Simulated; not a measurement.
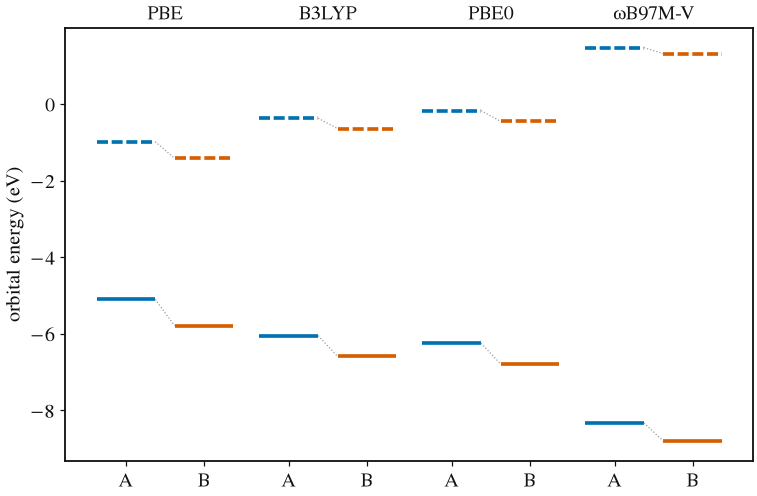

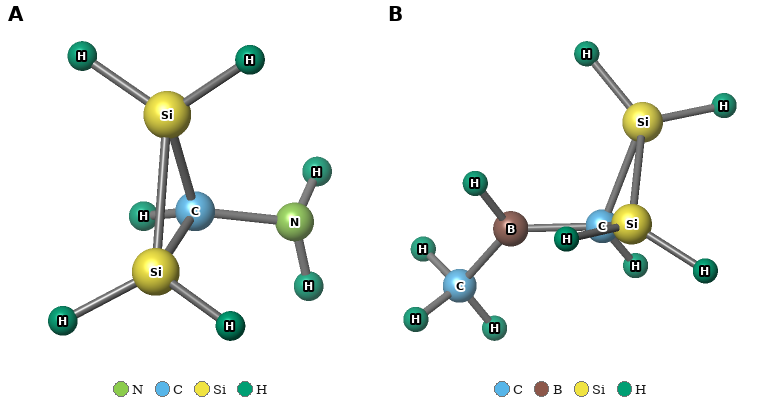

One change: A, CH₇NSi₂ (SMILES NC1[SiH2][SiH2]1), becomes B, C₂H₉BSi₂ (SMILES CBC1[SiH2][SiH2]1). NH₂ on C is replaced by CH₄B (bound through B). HOMO (solid) and LUMO (dashed) computed in def2-TZVPP at PBE0-D4/def2-TZVP geometries, both minima by their frequencies, gas phase. Empty levels above zero depend strongly on the basis.

### What does the change do to HOMO and LUMO?

PBE: the HOMO falls by 0.70 eV, the LUMO falls by 0.44 eV, and the separation goes from 4.12 to 4.37 eV. B3LYP: the HOMO falls by 0.54 eV, the LUMO falls by 0.27 eV, and the separation goes from 5.68 to 5.95 eV. PBE0: the HOMO falls by 0.54 eV, the LUMO falls by 0.28 eV, and the separation goes from 6.07 to 6.34 eV. ωB97M-V: the HOMO falls by 0.48 eV, the LUMO falls by 0.16 eV, and the separation goes from 9.80 to 10.12 eV.

### Do the functionals agree on the effect?

They agree on the direction for both levels; the HOMO shift lies between −0.70 and −0.48 eV and the LUMO shift between −0.44 and −0.16 eV, while the separations themselves differ by up to 5.7 eV between functionals.

Caveats: one conformer of each flexible molecule.
